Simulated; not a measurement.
LaSb: single-point calculation

The run: single-point calculation of LaSb (2 atoms in the cell). Method and program: DFT PBE, scalar-relativistic, plane waves, PAW, no spin polarisation.

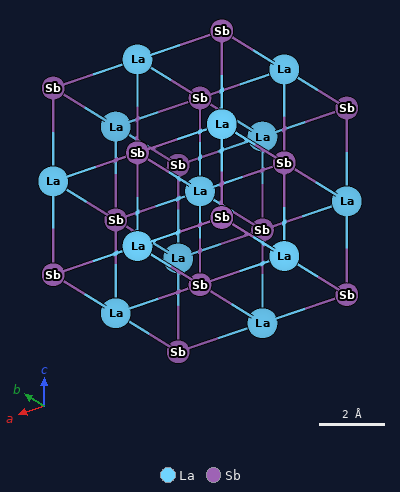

The input geometry (ball-and-stick view of the cell 4 times as large as that of the calculation, set on its symmetry axes, seen at an oblique angle).

## Input file
```yaml
crystal:
  lattice:
    - [0.0, 3.2449990147, 3.2449990147]
    - [3.2449990147, 0.0, 3.2449990147]
    - [3.2449990147, 3.2449990147, 0.0]
  atoms:
    - { symbol: La, position: [0.5, 0.5, 0.5] }
    - { symbol: Sb, position: [0.0, 0.0, 0.0] }
basis:
  ecutwfc: 420
  ecutrho_ratio: 4
kpoints:
  mp_grid: { grid: [6, 6, 6] }
hamiltonian:
  xc: pbe
scf:
  occupations: { method: gaussian, width: 0.05 }
output:
  forces: true
  stress: true
  eigenvalues: true
```

Hardware: 4 threads of Intel Xeon (Sapphire Rapids), 16 GiB of memory available, shared host.

Launch command:
```bash
dft run input.yaml --threads 4 --pin off --max-ram 6144MiB --backend cpu --events-out ev --progress --plain --runs-dir out
```

## Output
```
Engine: dft, x86_64-unknown-linux-gnu
Pseudopotentials: kind: paw
Pseudopotential: La, paw, valence charge 11, recommended cutoff 420 eV (normal), La.paw
Pseudopotential: Sb, paw, valence charge 15, recommended cutoff 420 eV (normal), Sb.paw
Functional definition: PBE
  parameter kappa = 0.804
  parameter beta = 0.06672455060314922
  exchange = pbe_x(kappa = kappa, mu = beta*pi^2/3)
  correlation = pbe_c(beta = beta)
Crystal: 2 atoms, lattice volume = 68.340 Å³
Basis set: ecut = 420 eV, 1363 PW (Γ), exchange–correlation on 64×64×64 points (8 copies of the dense FFT grid, shifted against one another)
Bands: 17, of which v1, the nominal top of the filled ones, is band 13 counted from 1 (12 counted from 0)
Symmetry: 48 space group operations
Space group: Fm-3m (ITA 225), of the structure as read, at distance tolerance 4.1e-5 Å
k-points: 16 of 216
Non-local potential: La, projectors of the file, l = 0: 3, l = 1: 2, l = 2: 2, l = 3: 3
Non-local potential: Sb, projectors of the file, l = 0: 2, l = 1: 2, l = 2: 2, l = 3: 2
PAW form: soft (Blöchl's): semilocal exchange-correlation on the pseudo side does not see the compensation charge
PAW one-centre angular grid: La, 590 points (default); XC on 64 Gauss nodes
PAW one-centre angular grid: Sb, 590 points (default); XC on 64 Gauss nodes
Initial density: superposition of atomic densities (neutral atoms: chi_scale 0, normalization atom), corrected by the library's trained network
Initial wavefunctions: pseudopotential atomic-orbital guess
Functional: x = pbe(κ = 0.804, μ = 0.2195149727645171), c = pbe(β = 0.06672455060314922)
SCF iter   1: F=—  HF=-12737.123165 eV  |F-HF|=—  |Δ(HF+E_count)|=         —  Δρ=1.44e-3  dr2=3.25e-3  ethr=1.77e-3  ⟨swp⟩=5.4  Hψ=1230  notcnv=0
preconditioner: auto → none  [insulator: Δε(μ)=0.219 eV  Ē_g=10.639 eV  σ=0.050 eV  W_gap=1.00  n_scr=14 (ndim 8)  ℏωp=16.8 eV  f_vac=0.000  D(μ)=0.01/eV (n_scr^D=0)  ε∞_Penn≈3.5]
SCF iter   2: F=—  HF=-12737.122012 eV  |F-HF|=—  |Δ(HF+E_count)|=   1.15e-3  Δρ=1.06e-3  dr2=1.52e-3  ethr=1.25e-5  ⟨swp⟩=2.8  Hψ=744  notcnv=0  defer=1
SCF iter   3: F=—  HF=-12737.121556 eV  |F-HF|=—  |Δ(HF+E_count)|=   4.56e-4  Δρ=3.77e-4  dr2=6.00e-5  ethr=5.83e-6  ⟨swp⟩=2.9  Hψ=515  notcnv=0  defer=1
SCF iter   4: F=—  HF=-12737.121658 eV  |F-HF|=—  |Δ(HF+E_count)|=   1.02e-4  Δρ=3.11e-4  dr2=1.02e-4  ethr=2.31e-7  ⟨swp⟩=3.2  Hψ=574  notcnv=0  defer=1
SCF iter   5: F=—  HF=-12737.121619 eV  |F-HF|=—  |Δ(HF+E_count)|=   3.90e-5  Δρ=7.96e-5  dr2=7.32e-6  ethr=2.31e-7  ⟨swp⟩=2.0  Hψ=460  notcnv=0  defer=1
SCF iter   6: F=—  HF=-12737.121617 eV  |F-HF|=—  |Δ(HF+E_count)|=   2.46e-6  Δρ=2.16e-5  dr2=3.35e-7  ethr=2.82e-8  ⟨swp⟩=2.5  Hψ=445  notcnv=0  defer=1
SCF iter   7: F=-12737.121616 eV  HF=-12737.121617 eV  |F-HF|=8.70e-8  |Δ(HF+E_count)|=   1.03e-7  Δρ=9.72e-6  dr2=8.79e-8  ethr=3.85e-10  ⟨swp⟩=5.9  Hψ=1164  notcnv=0
SCF 1 converged in 7 iterations: F = -12737.121616 eV  dr2 = 8.79e-8
  greatest PAW one-centre occupation: 0.995 electrons in one spin orbital (limit 2), on the Sb atom at site 1 (counted from 0), in its partial waves of l = 2
```

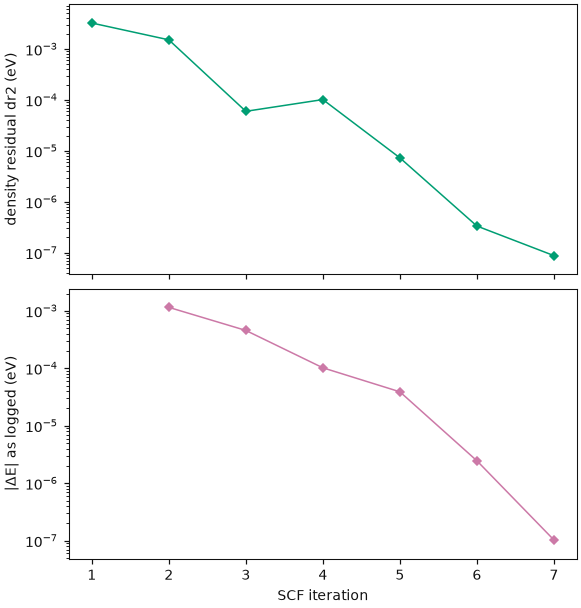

Convergence of the self-consistent field: density residual dr2 and size of the energy change against the SCF iteration. The residual falls almost steadily, with no more than small rises.

```
SCF converged after 7 iterations
Free energy (F): -12737.121616 eV
Harris-Foulkes:  -12737.121617 eV  (|F-HF|=8.70e-8)
Internal energy: -12737.121589 eV  (E = F + TS)
E sigma→0 (E₀):  -12737.121603 eV
Entropy (-TS):   -0.000027 eV (-0.014 meV/atom)
Fermi energy:    9.569774 eV
--- Per-component energies (eV) ---
  E_band       = -212.917056
  E_kinetic    = 399.503638
  E_local      = -2064.557861  (includes V_loc(G=0)·N_el)
  E_nonlocal   = 459.070107
  E_hartree    = 899.296710
  E_xc         = -278.010271
  E_vxc        = -244.184232  (∫ρ·V_xc dr)
  E_paw        = -9993.614505  (= ΣΔE_a)
  E_vpaw       = -561.328504  (= ΣTr[D̂ρ^β])
  E_aug_tail   = -0.000002  (compensation charges beyond the density's cutoff)
  E_ewald      = -2158.809406
  E_smearing   = -0.000027  (= −TS)
  E_closure    = 0.000000  (closes the sum)
  Σ components = -12737.121616   (vs F -12737.121616, Δ=0.00e0)
--- Forces (eV/Å), atoms counted from 1 ---
  atom   1  La     0.00000000    -0.00000000     0.00000000
  atom   2  Sb    -0.00000000     0.00000000    -0.00000000
  max |Σ_I F_I| component: 6.51e-30 eV/Å
--- Stress (GPa, compression-positive) ---
        1.598057       0.000000       0.000000
        0.000000       1.598057      -0.000000
        0.000000      -0.000000       1.598057
  P = ⅓ Tr σ = 1.5981 GPa (15.981 kbar)
--- Band table (eV; the first three rows and the last of 16) ---
  k-point 0: bands = ["-22.8648", "-17.9895", "-17.9895", "-17.9616", "-17.9616", "-17.9616", "-6.4839", "-6.4839", "-6.4839", "0.7136", "9.8541", "9.8541", "9.8541", "10.9376", "10.9376", "10.9376", "11.5768"]
  k-point 1: bands = ["-22.8602", "-17.9900", "-17.9900", "-17.9614", "-17.9612", "-17.9612", "-6.5741", "-6.4852", "-6.4852", "1.0008", "8.6591", "9.1284", "9.1284", "11.0006", "11.2149", "11.2149", "11.7743"]
  k-point 2: bands = ["-22.8510", "-17.9910", "-17.9910", "-17.9611", "-17.9603", "-17.9603", "-6.7438", "-6.4877", "-6.4877", "1.6450", "7.1117", "8.3118", "8.3118", "11.2245", "11.5927", "11.5927", "11.8530"]
  k-point 15: bands = ["-22.8440", "-17.9895", "-17.9828", "-17.9615", "-17.9595", "-17.9585", "-6.6921", "-6.6186", "-6.5911", "1.4984", "8.1773", "8.2069", "8.4821", "10.7922", "11.6291", "11.7751", "11.8049"]
```

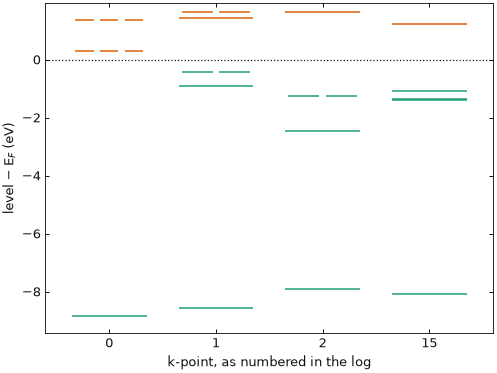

Kohn–Sham levels near the Fermi level (dotted) at the few k-points that the log prints; levels within 0.02 eV of each other stand side by side. The system is metallic on the full mesh.

## Summary

| quantity | value |
| --- | --- |
| outcome | converged |
| space group (tolerance 0.01 Å) | Fm-3m (225) |
| electrons treated | 26 |
| free energy | −12737.1216 eV |
| Fermi energy | 9.570 eV |
| gap on the k-point mesh | none (metallic) |
| pressure | 1.60 GPa |
| largest force (length of the vector) | under 0.001 eV/Å |
| peak memory | 0.41 GiB |

Run time: the PBE single point behind this (2 atoms in its input) needed 0.43 s (wall time) on 4 threads of Intel Xeon Platinum 8488C (Sapphire Rapids). The machine was shared, and the program was a development build.
